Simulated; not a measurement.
# C$_{3}$H$_{5}$: one change and its effect

System: C$_{3}$H$_{5}$, charge +1.
Method of run A: RKS wB97M-V/def2-TZVPP.

The geometry: displaced from a GFN2-xTB structure. Text and figures count atoms from 1; the logs count them from 0 in places.

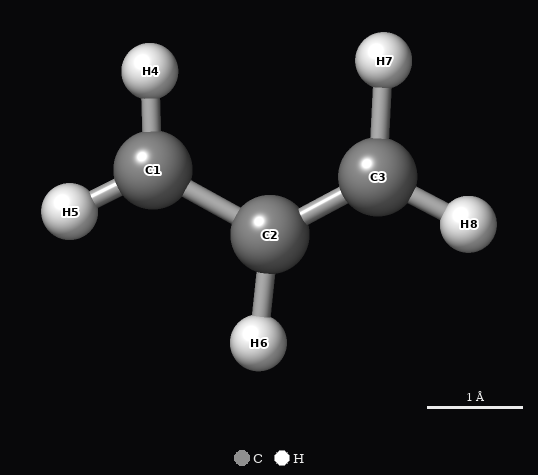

Fig. 1: The structure as given in the input (ball-and-stick view, seen on its broad side; atoms are numbered from 1 in the order of the input). Bond lengths as drawn: C–C 1.31 to 1.41 Å and C–H 0.99 to 1.23 Å.

### The input, run A
```yaml
crystal:
  periodic: [false, false, false]
  atoms:
    - {symbol: C, position_ang: [-0.428300, 0.922000, -0.654200]}
    - {symbol: C, position_ang: [0.276900, 0.233600, 0.352500]}
    - {symbol: C, position_ang: [0.341000, -1.074900, 0.406500]}
    - {symbol: H, position_ang: [-1.026600, 0.406000, -1.326800]}
    - {symbol: H, position_ang: [-0.420000, 1.900200, -0.773900]}
    - {symbol: H, position_ang: [0.854000, 0.944200, 1.049900]}
    - {symbol: H, position_ang: [-0.350100, -1.767500, -0.331500]}
    - {symbol: H, position_ang: [0.835900, -1.613900, 1.196500]}
basis:
  gaussian: {orbitals: def2-TZVPP}
total_charge: 1
hamiltonian: {xc: {name: wB97M-V}}
output: {forces: true}
```

Hardware: 4 CPU threads, shared host.

### Output (run A)
```
Functional definition: wB97M-V
  parameter omega = 0.3/bohr
  parameter cx = 0.15
  parameter cx01 = 1.007
  parameter cx10 = 0.259
  parameter css00 = 0.443
  parameter css04 = -1.437
  parameter css10 = -4.535
  parameter css20 = -3.390
  parameter css43 = 4.278
  parameter cos00 = 1.000
  parameter cos10 = 1.358
  parameter cos20 = 2.924
  parameter cos21 = -8.812
  parameter cos60 = -1.390
  parameter cos61 = 9.142
  parameter b = 6.0
  parameter c = 0.01
  gx(w, u) = 1 - cx + cx01*u + cx10*w
  gss(w, u) = css00 + css04*u^4 + css10*w + css20*w^2 + css43*w^4*u^3
  gos(w, u) = cos00 + cos10*w + (cos20 + cos21*u)*w^2 + (cos60 + cos61*u)*w^6
  exchange = spin_sum(e_x_unif_sr(omega)*gx(b97_w, b97_u_x)) + cx*exact_x_sr(omega) + exact_x_lr(omega)
  correlation = spin_sum(e_c_pw_mod_same_spin*gss(b97_w, b97_u_same))
      + integral(e_c_pw_mod_opposite_spin*gos(b97_w_opposite, b97_u_opposite)) + vv10(b, c)
835 factors; their error is unknown
222 factors; integrals over basis functions are off by at most 1.4e-5 eV
mean field evaluation 1: about -3176.2679 eV, gradient 4.7e1 eV
mean field evaluation 2: about -3179.1451 eV, gradient 3.1e1 eV
mean field evaluation 4: about -3181.3235 eV, gradient 1.5e0 eV
mean field evaluation 8: about -3181.3177 eV, gradient 6.0e-2 eV
mean field -3181.31768092 eV, -116.9112683994 hartree, gradient 8.7e-5 eV, S^2 0.000000; 0 other end points of the search recorded, 0 dependent functions left out
the calculation of the forces begins
reference -3181.31772025 eV, -116.9112698446 hartree; 11, 11 occupied and 152, 152 virtual orbitals, 835 factors
Total energy: -3181.31772025 eV, -116.9112698446 hartree
Atom 0 at    -0.428300     0.922000    -0.654200 Å, force     1.077101    -4.802769     2.144106 eV/Å
Atom 1 at     0.276900     0.233600     0.352500 Å, force     0.779718     5.952100     0.033877 eV/Å
Atom 2 at     0.341000    -1.074900     0.406500 Å, force    -2.840123    -4.831843    -1.601841 eV/Å
Atom 3 at    -1.026600     0.406000    -1.326800 Å, force    -0.997736    -1.159798    -1.271637 eV/Å
Atom 4 at    -0.420000     1.900200    -0.773900 Å, force     0.270618     4.630646    -0.193226 eV/Å
Atom 5 at     0.854000     0.944200     1.049900 Å, force    -0.795713    -1.590132    -0.885965 eV/Å
Atom 6 at    -0.350100    -1.767500    -0.331500 Å, force     2.062135     1.877666     1.784151 eV/Å
Atom 7 at     0.835900    -1.613900     1.196500 Å, force     0.444000    -0.075870    -0.009465 eV/Å
Dipole moment:    -0.101875     0.001101    -0.126826 e Å
```

For run B the input was changed thus:
```diff
-hamiltonian: {xc: {name: wB97M-V}}
+correlation: {method: ccsd_t}
```

How does run B compare with run A?

The total energies belong to different methods, so their difference says nothing on which is more stable or more accurate. The largest force goes from 6.003 to 6.423 eV/Å.

### Output (run B)
```
Functional definition: HF
  exchange = exact_x
  correlation = 0
951 factors; integrals over basis functions are off by at most 9.8e-4 eV
mean field evaluation 1: about -3158.9984 eV, gradient 3.5e1 eV
mean field evaluation 2: about -3159.0024 eV, gradient 3.5e1 eV
mean field evaluation 4: about -3162.0846 eV, gradient 3.2e0 eV
mean field evaluation 8: about -3162.1182 eV, gradient 5.1e-4 eV
mean field evaluation 16: about -3162.1156 eV, gradient 2.6e-1 eV
mean field -3162.11816192 eV, -116.2056990898 hartree, gradient 1.9e-6 eV, S^2 0.000000; 0 other end points of the search recorded, 0 dependent functions left out; unrestricted orbitals would lower it
3 core orbitals not correlated: weight in the atoms' cores, before any rotation towards them, 1.000 or more for the frozen orbitals, at most 0.000 for the correlated occupied ones
reference -3162.11816192 eV, -116.2056990898 hartree; 8, 8 occupied and 152, 152 virtual orbitals, 951 factors
too little memory for Intel AMX tiles; the run may be slower
second order -12.24535118 eV of doubles, -0.00000000 eV of singles
cycle   1  -12.70399861 eV  change   -4.6e-1 eV  update   8.6e-2
cycle   2  -13.05698688 eV  change   -3.5e-1 eV  update   2.7e-2
cycle   3  -13.14603875 eV  change   -8.9e-2 eV  update   1.5e-2
cycle   4  -13.13872819 eV  change    7.3e-3 eV  update   4.3e-3
cycle   5  -13.13742052 eV  change    1.3e-3 eV  update   2.4e-3
cycle   6  -13.13775436 eV  change   -3.3e-4 eV  update   8.2e-4
cycle   7  -13.13760534 eV  change    1.5e-4 eV  update   4.1e-4
cycle   8  -13.13764059 eV  change   -3.5e-5 eV  update   1.7e-4
cycle   9  -13.13764939 eV  change   -8.8e-6 eV  update   4.8e-5
cycle  10  -13.13763862 eV  change    1.1e-5 eV  update   1.2e-5
cycle  11  -13.13764809 eV  change   -9.5e-6 eV  update   3.8e-6
perturbative correction -0.59791244 eV, -0.0219728769 hartree
the calculation of the forces begins
Total energy: -3175.85372245 eV, -116.7104716289 hartree
Atom 0 at    -0.428300     0.922000    -0.654200 Å, force     0.890903    -4.595383     1.878121 eV/Å
Atom 1 at     0.276900     0.233600     0.352500 Å, force     0.897809     6.355997     0.235013 eV/Å
Atom 2 at     0.341000    -1.074900     0.406500 Å, force    -2.745016    -5.449680    -1.535419 eV/Å
Atom 3 at    -1.026600     0.406000    -1.326800 Å, force    -1.033082    -1.224325    -1.311081 eV/Å
Atom 4 at    -0.420000     1.900200    -0.773900 Å, force     0.286259     4.720589    -0.180152 eV/Å
Atom 5 at     0.854000     0.944200     1.049900 Å, force    -0.770313    -1.559685    -0.856832 eV/Å
Atom 6 at    -0.350100    -1.767500    -0.331500 Å, force     2.006618     1.853433     1.732930 eV/Å
Atom 7 at     0.835900    -1.613900     1.196500 Å, force     0.466822    -0.100946     0.037419 eV/Å
Dipole moment:    -0.088994     0.002373    -0.108892 e Å
```

### The two runs side by side

```tsv
quantity	run A	run B
outcome	converged	converged
total energy (hartree)	−116.911270	−116.710472
largest force (eV/Å)	6.003	6.423
basis functions	163	163
wall time (shared host)	1.9 s	29 s
```
